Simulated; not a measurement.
# A free layer of Ta2S2N, part 4 of 4

This session takes Ta2S2N and sets out to relax the free sheet, then compute the sheet's bands, levels and charges.

DFT PBE+D3(BJ), scalar-relativistic, plane waves, PAW. Earlier steps stand in the parts before.

**5. Bands, density of states and charges of the sheet**

File input.yaml:

```yaml
crystal:
  lattice:
    - [3.1264549067, 0.0, 0.0]
    - [-1.5632274534, 2.7075893729, 0.0]
    - [0.0, 0.0, 36.3714314288]
  atoms:
    - { symbol: Ta, position: [0.3333333333, 0.6666666667, 0.5038175959] }
    - { symbol: Ta, position: [0.6666666667, 0.3333333333, 0.4309820164] }
    - { symbol: "N", position: [0.0, 0.0, 0.4673998062] }
    - { symbol: S, position: [0.0, 0.0, 0.5491758176] }
    - { symbol: S, position: [0.0, 0.0, 0.3856237948] }
  periodic: [true, true, false]
basis:
  ecutwfc: 420
kpoints:
  mp_grid: { grid: [15, 15, 1] }
  band_path:
    path:
      - [0, 0, 0]
      - [0.5, 0, 0]
      - [0.333333333333, 0.333333333333, 0]
      - [0, 0, 0]
    npoints: 16
hamiltonian:
  xc: pbe
  dispersion: d3bj
scf:
  occupations: { method: gaussian, width: 0.1 }
output:
  forces: true
  stress: true
  eigenvalues: true
  populations: true
  dos: { projected: true, de: 0.02, nscf_kmesh: { grid: [30, 30, 1] } }
  bader: true
```

Standard output:

```text
Warning: RAYON_NUM_THREADS=1 ignored (pool sized by the plan → 1); use --threads N
Engine: dft, aarch64-unknown-linux-gnu
Pseudopotentials: kind: paw
Pseudopotential: Ta, paw, valence charge 13, recommended cutoff 420 eV (normal), Ta.paw
Pseudopotential: N, paw, valence charge 5, recommended cutoff 420 eV (normal), N.paw
Pseudopotential: S, paw, valence charge 6, recommended cutoff 420 eV (normal), S.paw
Functional definition: PBE
  parameter kappa = 0.804
  parameter beta = 0.06672455060314922
  exchange = pbe_x(kappa = kappa, mu = beta*pi^2/3)
  correlation = pbe_c(beta = beta)
Crystal: 5 atoms, lattice volume = 307.890 Å³
Basis set: ecut = 420 eV, 5989 PW (Γ), exchange–correlation on 48×48×500 points (8 copies of the dense FFT grid, shifted against one another)
Bands: 27, of which v1, the nominal top of the filled ones, is band 22 counted from 1 (21 counted from 0)
Symmetry: 12 space group operations
Space group: P-3m1 (ITA 164), of the structure as read, at distance tolerance 6.8e-5 Å
k-points: 27 of 225
Non-local potential: Ta, projectors of the file, l = 0: 3, l = 1: 2, l = 2: 2, l = 3: 1
Non-local potential: N, projectors of the file, l = 0: 2, l = 1: 2, l = 2: 1
Non-local potential: S, projectors of the file, l = 0: 2, l = 1: 2, l = 2: 2
PAW form: soft (Blöchl's): semilocal exchange-correlation on the pseudo side does not see the compensation charge
PAW one-centre angular grid: Ta, 590 points (default); XC on 64 Gauss nodes
PAW one-centre angular grid: N, 110 points (default); XC on 64 Gauss nodes
PAW one-centre angular grid: S, 110 points (default); XC on 64 Gauss nodes
Initial density: superposition of atomic densities (neutral atoms: chi_scale 0, normalization atom), corrected by the library's trained network
Initial wavefunctions: pseudopotential atomic-orbital guess
Functional: x = pbe(κ = 0.804, μ = 0.2195149727645171), c = pbe(β = 0.06672455060314922)
SCF iter   1: F=—  HF=-22059.615056 eV  |F-HF|=—  |Δ(HF+E_count)|=         —  Δρ=4.10e-3  dr2=1.45e-1  ethr=1.77e-3  ⟨swp⟩=12.8  Hψ=5671  notcnv=0
preconditioner: auto → LDOS  [metal: Δε(μ)=0.048 eV  Ē_g=9.009 eV  σ=0.100 eV  W_gap=0.26  n_scr=22 (ndim 8)  ℏωp=11.0 eV  f_vac=0.733  D(μ)=2.53/eV (n_scr^D=14)  β→1.0]
SCF iter   2: F=—  HF=-22059.607656 eV  |F-HF|=—  |Δ(HF+E_count)|=   7.40e-3  Δρ=1.97e-3  dr2=4.00e-2  ethr=3.37e-4  ⟨swp⟩=4.0  Hψ=1993  notcnv=0  defer=28
SCF iter   3: F=—  HF=-22059.603107 eV  |F-HF|=—  |Δ(HF+E_count)|=   4.55e-3  Δρ=5.67e-4  dr2=2.93e-3  ethr=9.30e-5  ⟨swp⟩=4.0  Hψ=1635  notcnv=0  defer=28
SCF iter   4: F=—  HF=-22059.603062 eV  |F-HF|=—  |Δ(HF+E_count)|=   4.53e-5  Δρ=1.65e-4  dr2=9.63e-5  ethr=6.80e-6  ⟨swp⟩=3.7  Hψ=1487  notcnv=0  defer=28
SCF iter   5: F=—  HF=-22059.602883 eV  |F-HF|=—  |Δ(HF+E_count)|=   1.79e-4  Δρ=5.81e-5  dr2=1.27e-5  ethr=2.24e-7  ⟨swp⟩=3.5  Hψ=1766  notcnv=0  defer=28
SCF iter   6: F=—  HF=-22059.602887 eV  |F-HF|=—  |Δ(HF+E_count)|=   3.42e-6  Δρ=2.10e-5  dr2=9.85e-7  ethr=2.96e-8  ⟨swp⟩=3.4  Hψ=1645  notcnv=0  defer=28
SCF iter   7: F=-22059.602889 eV  HF=-22059.602889 eV  |F-HF|=3.91e-7  |Δ(HF+E_count)|=   2.07e-6  Δρ=5.80e-6  dr2=6.36e-8  ethr=2.33e-10  ⟨swp⟩=20.7  Hψ=6078  notcnv=0
SCF 1 converged in 7 iterations: F = -22059.602889 eV  dr2 = 6.36e-8
NSCF: frozen V_eff on 49 k-points
NSCF: frozen V_eff on 91 k-points
SCF converged after 7 iterations
Free energy (F): -22059.602889 eV
Harris-Foulkes:  -22059.602889 eV  (|F-HF|=3.91e-7)
Internal energy: -22059.588754 eV  (E = F + TS)
E sigma→0 (E₀):  -22059.595822 eV
Entropy (-TS):   -0.014135 eV (-2.827 meV/atom)
Fermi energy:    -5.510571 eV
--- Per-component energies (eV) ---
  E_band       = -1095.745765
  E_kinetic    = 1081.885873
  E_local      = -137048.431699  (includes V_loc(G=0)·N_el)
  E_nonlocal   = 131.706493
  E_hartree    = 67829.140758
  E_xc         = -694.075757
  E_vxc        = -663.233455  (∫ρ·V_xc dr)
  E_paw        = -18121.661961  (= ΣΔE_a)
  E_vpaw       = -255.965284  (= ΣTr[D̂ρ^β])
  E_aug_tail   = 0.000338  (compensation charges beyond the density's cutoff)
  E_ewald      = 64763.651242
  E_disp       = -1.804042  (pairwise vdW)
  E_smearing   = -0.014135  (= −TS)
  E_closure    = -0.000000  (closes the sum)
  Σ components = -22059.602889   (vs F -22059.602889, Δ=0.00e0)
--- Forces (eV/Å), atoms counted from 1 ---
  atom   1  Ta    -0.00000000     0.00000000    -0.00171224
  atom   2  Ta     0.00000000    -0.00000000     0.00171224
  atom   3  N      0.00000000    -0.00000000     0.00000000
  atom   4  S      0.00000000    -0.00000000     0.00223062
  atom   5  S     -0.00000000     0.00000000    -0.00223062
  max |Σ_I F_I| component: 1.16e-17 eV/Å
--- 2D stress c σ (N/m, compression-positive) ---
        0.011517      -0.000000       0.000000
       -0.000000       0.011517       0.000000
        0.000000       0.000000       0.000000
  P = ½ c Tr σ = 0.0115 N/m
--- Band table (eV; the first three rows and the last of 27) ---
  k-point 0: bands = ["-73.8830", "-73.8641", "-40.6707", "-40.3329", "-40.2074", "-40.2074", "-40.1795", "-40.1795", "-22.3390", "-19.7213", "-19.1945", "-13.4793", "-10.6031", "-10.6031", "-10.4274", "-8.0808", "-7.6150", "-7.6150", "-6.8505", "-6.8505", "-6.1291", "-4.5817", "-4.5817", "-4.4285", "-3.1293", "-2.7996", "-2.7996"]
  k-point 1: bands = ["-73.8813", "-73.8628", "-40.6634", "-40.3344", "-40.2305", "-40.2148", "-40.2040", "-40.1836", "-22.2825", "-19.6613", "-19.1699", "-13.3835", "-10.8285", "-10.5898", "-10.3016", "-8.2332", "-7.7302", "-7.5850", "-7.1204", "-6.9497", "-6.0605", "-5.1221", "-4.5092", "-3.8547", "-2.9245", "-2.8387", "-2.7565"]
  k-point 2: bands = ["-73.8767", "-73.8592", "-40.6433", "-40.3523", "-40.2851", "-40.2684", "-40.2348", "-40.1958", "-22.1266", "-19.4889", "-19.0926", "-13.1160", "-11.2366", "-10.5685", "-10.1647", "-8.6523", "-8.0824", "-7.5848", "-7.5354", "-7.1292", "-5.9936", "-5.7130", "-4.3641", "-3.2512", "-2.9439", "-2.6825", "-2.5615"]
  k-point 26: bands = ["-73.8354", "-73.8354", "-40.6791", "-40.5949", "-40.5949", "-40.5625", "-40.3373", "-40.3373", "-21.1832", "-17.7754", "-17.7635", "-12.5559", "-12.5559", "-11.3757", "-10.5755", "-10.5755", "-9.5717", "-9.5717", "-8.8576", "-8.2632", "-5.7235", "-5.7235", "-2.8769", "-2.8769", "-1.7155", "-1.5325", "-1.5325"]
--- Löwdin populations: 5 sites ---
  site symbol       q [e]
     0     Ta     12.3927
     1     Ta     12.3927
     2      N      5.7146
     3      S      6.0989
     4      S      6.0989
  spilling = 0.007030 (of n_electrons = 43.000000)
--- Bader charges: 5 sites ---
  site symbol  charge [e]  shift [e]
     0     Ta      1.6667     0.0040
     1     Ta      1.6667     0.0040
     2      N     -1.7277     0.0023
     3      S     -0.8028     0.0028
     4      S     -0.8028     0.0028
  estimated error of the sums over rays = 6.2e-4 e
```

It took 2 min on 1 thread of an Arm CPU, shared host; peak memory 0.77 GiB.

This gives work function 5.51 eV.

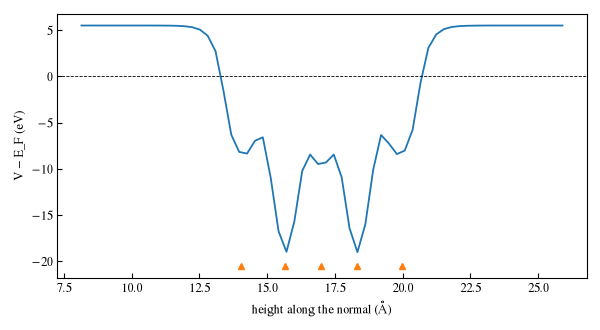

Plane-averaged electrostatic potential energy of an electron across the slab, counted from the Fermi level; triangles mark the atomic planes. The flat parts are the vacuum levels.

Per atom:

| atom | Löwdin electrons | Bader charge (e) | Bader volume (Å³) |
| --- | --- | --- | --- |
| Ta1 | 12.39 | +1.67 | 12.2 |
| Ta2 | 12.39 | +1.67 | 12.2 |
| N3 | 5.71 | -1.73 | 10.3 |
| S4 | 6.10 | -0.80 | 23.4 |
| S5 | 6.10 | -0.80 | 23.4 |

The Löwdin counts miss 0.30 of the 43 electrons, which the atomic orbitals do not span, so they are no charges.

From bands.tsv, the levels nearest the Fermi level at the path's corners, in eV from the Fermi level:

| point | band 18 | band 19 | band 20 | band 21 | band 22 | band 23 | band 24 | band 25 |
| --- | --- | --- | --- | --- | --- | --- | --- | --- |
| Γ | -2.10 | -1.34 | -1.34 | -0.62 | 0.93 | 0.93 | 1.08 | 2.38 |
| M | -2.43 | -2.21 | -1.71 | -1.69 | 0.05 | 2.89 | 3.51 | 3.77 |
| K | -4.06 | -3.35 | -2.75 | -0.21 | -0.21 | 2.63 | 2.63 | 3.79 |
| Γ | -2.10 | -1.34 | -1.34 | -0.62 | 0.93 | 0.93 | 1.08 | 2.38 |

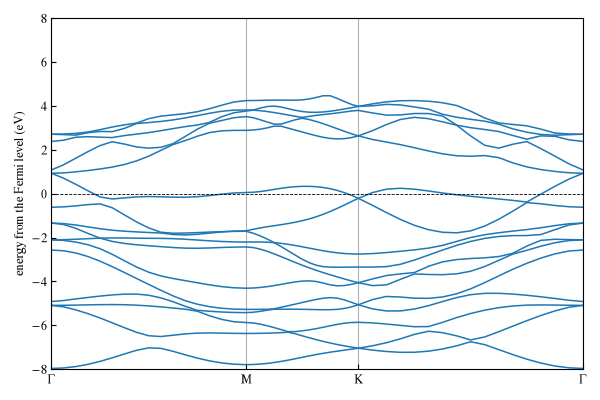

Bands along the path. Deeper bands lie below the window drawn.

Counts of states by energy window (eV from the Fermi level), total and by projection:

| from | to | total | Ta 5d | N 2p | S 3p |
| --- | --- | --- | --- | --- | --- |
| -8 | -7 | 1.79 | 0.49 | 0.82 | 0.15 |
| -7 | -6 | 2.54 | 0.79 | 1.26 | 0.28 |
| -6 | -5 | 3.19 | 0.85 | 1.14 | 1.02 |
| -5 | -4 | 2.65 | 0.77 | 0.19 | 1.49 |
| -4 | -3 | 2.42 | 0.68 | 0.09 | 1.41 |
| -3 | -2 | 4.13 | 0.90 | 0.36 | 2.63 |
| -2 | -1 | 2.88 | 1.37 | 0.14 | 1.24 |
| -1 | 0 | 1.40 | 1.02 | 0.08 | 0.22 |
| 0 | 1 | 1.03 | 0.74 | 0.12 | 0.11 |
| 1 | 2 | 0.89 | 0.66 | 0.05 | 0.14 |

The solved bands begin to run out at 2.7 eV, so nothing above is shown.

Below -8 eV lie 22 or so more states.

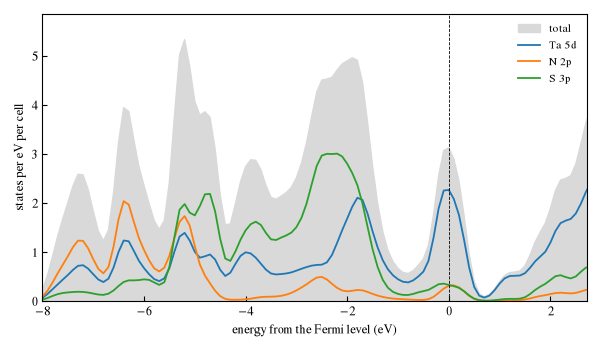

Total and projected density of states, smoothed over about 0.40 eV.

**6. Outcome**

What follows sums up all 4 parts.

| quantity | value |
| --- | --- |
| sheet: relaxed cell | a = 3.126 Å, b = 3.126 Å, c = 36.371 Å, α = 90.00°, β = 90.00°, γ = 120.00° |
| sheet: space group (0.01 Å) | P-3m1 (No. 164) |
| work function | 5.51 eV |
| gap | none (metal or semimetal) |
| Bader charges | Ta +1.67, N -1.73, S -0.80 e |

What this shows: It comes out a metal or semimetal. Of the projected weight within 0.25 eV of the Fermi level, the largest part is Ta 5d (75 %). Bader charges reach 1.7 e, so charge transfer in this metal is strong. Spin-orbit coupling is left out, which matters for the bands of Ta. The final runs have no spin polarisation, so no magnetic state was tried and one may lie lower.
